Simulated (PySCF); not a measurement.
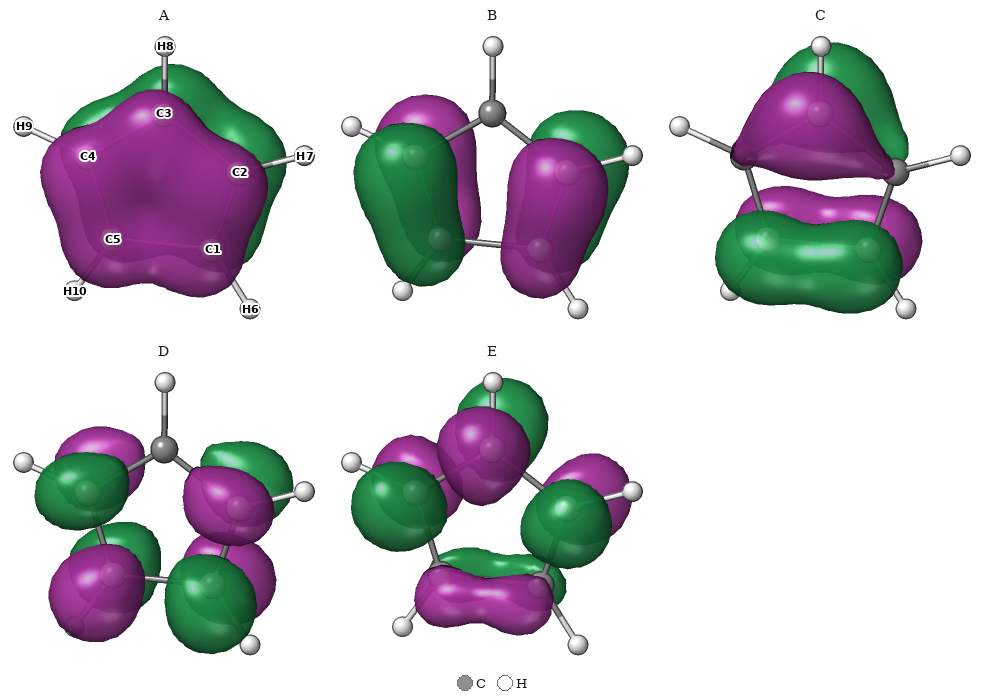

C$_{5}$H$_{5}$, charge +1, SMILES `C1=C[CH+]C=C1`. Natural orbitals of the π active space, CASSCF(4,5), triplet state at the geometry of the singlet, in order of falling occupation.

Level of theory: def2-SVP basis (PySCF), at a geometry from GFN2-xTB. No frequency check shows the geometry to be a minimum.

What are the natural occupation numbers?

A 1.93, B 1.00, C 0.99, D 0.04, E 0.04.

Where does the lowest triplet lie relative to the singlet, at this geometry and within this active space?

0.10 eV above it by strongly contracted NEVPT2 (+0.31 eV by CASSCF); a small basis tends to put such gaps a few tenths of an eV too high. This is a vertical energy for π states alone; a state that uses lone pairs or σ orbitals may lie lower.

Timing: the PySCF run behind this (10 atoms in its input) needed 51 s of wall time on one thread of Arm Neoverse N1. The host was shared with other jobs.
